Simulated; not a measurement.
## Electronic structure of Sn$_{2}$Ge in real space

The calculation's input:

```
crystal:
  lattice:
    - [-2.2477593612, 2.2477593612, 9.5888730702]
    - [2.2477593612, -2.2477593612, 9.5888730702]
    - [2.2477593612, 2.2477593612, -9.5888730702]
  atoms:
    - { symbol: Sn, position: [0.0795143779, 0.5795143779, 0.5] }
    - { symbol: Sn, position: [0.4204856221, 0.9204856221, 0.5] }
    - { symbol: Sn, position: [0.3295143779, 0.3295143779, 0.0] }
    - { symbol: Sn, position: [0.6704856221, 0.6704856221, 0.0] }
    - { symbol: Ge, position: [0.0, 0.0, 0.0] }
    - { symbol: Ge, position: [0.75, 0.25, 0.5] }
basis:
  ecutwfc: 420
kpoints:
  mp_grid: { grid: [10, 10, 10] }
  band_path:
    path:
      - [[0.0, 0.0, 0.0], [0.0, 0.0, 0.5], [0.25, 0.25, 0.25], [0.0, 0.5, 0.0], [0.0, 0.0, 0.0], [0.5, 0.5, -0.5], [0.2637374, 0.7362626, -0.2637374]]
      - [[-0.2637374, 0.2637374, 0.2637374], [0.0, 0.0, 0.0]]
      - [[0.0, 0.0, 0.5], [-0.0274748, 0.0274748, 0.5]]
      - [[0.5, 0.5, -0.0274748], [0.5, 0.5, -0.5]]
    npoints: 14
hamiltonian:
  xc: pbe
scf:
  occupations: { method: gaussian, width: 0.1 }
  n_extra_bands: 15
output:
  forces: true
  stress: true
  eigenvalues: true
  populations: true
  dos: { projected: true, de: 0.02, nscf_kmesh: { grid: [12, 12, 12] } }
  bader: true
  write_density: true
  write_potential: true
  elf: true
  volumetric_format: npy
```

Command:

```sh
dft run input.yaml --threads 1 --pin off --max-ram 2560MiB --backend cpu --events-out ev --progress --plain --runs-dir out
```

Below, planes, directions and counts refer to the conventional cell (a = 4.50 Å, b = 4.50 Å, c = 19.18 Å, α = 90.00°, β = 90.00°, γ = 90.00°).

Space group I4₁/amd; a generated structure, not necessarily the stable one.

All numbers below come from DFT PBE, scalar-relativistic, plane waves, PAW.

Core electrons are frozen (PAW), and the valence fields are smoothed inside the atomic spheres.

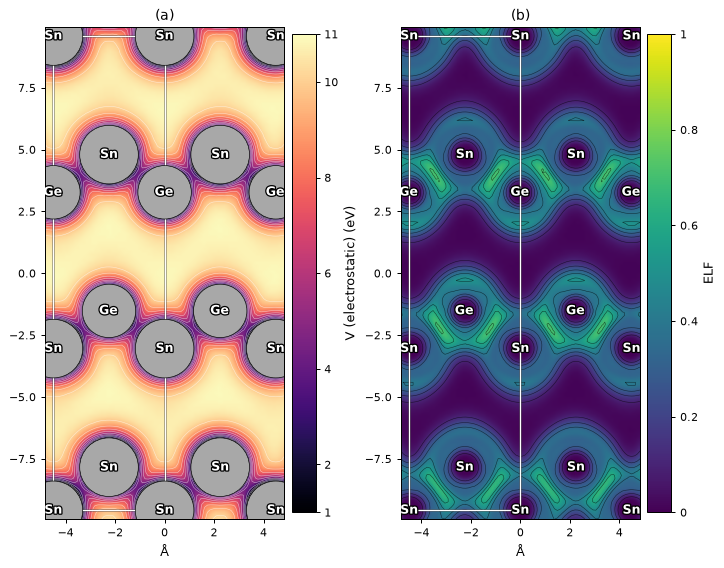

Figure 1. (a) electrostatic potential (local pseudopotential plus Hartree) felt by an electron; (b) electron localisation function on the (100) plane of the conventional cell. Grey discs cover the atomic cores in the potential map.

**Interpret the plot.**

Atoms in the plane: Sn and Ge.
Sn–Ge (2.72 Å): the ELF peaks at about 0.70 between the atoms.
Sn–Sn (2.85 Å): the ELF peaks at about 0.65 between the atoms.
Outside the cores the potential energy rises away from the atoms and is highest about 2.6 Å from the nearest atoms; its zero is arbitrary.

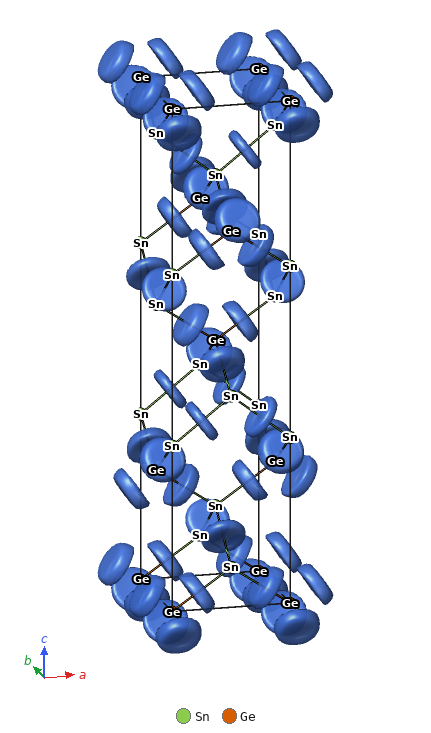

Figure 2. Isosurface of the ELF at 0.55 (blue), seen slightly off an axis. Core shells and regions of very low density are left out. Sticks mark near contacts.

**Identify the bonds, lone pairs and shells in this picture.**

The ELF exceeds this value in 16 regions between bonded Ge–Sn atoms and eight regions between bonded Sn–Sn atoms, counted in one cell of 12 atoms. Regions shared between cells count once.

**Metal or insulator at this level of theory?**

It is metallic or semimetallic at this level of theory: no gap opens.

**What Bader charges does the calculation give?**

Electrons move from Sn towards Ge. Bader charges: Sn +0.14 and Ge −0.29 e.

Timing: the PBE single point behind this (6 atoms in its input) took 4.7 min (wall time) on one thread of Intel Xeon at 2.7 GHz, with a peak memory of 1.4 GiB. The host was shared, and the program was a development build.
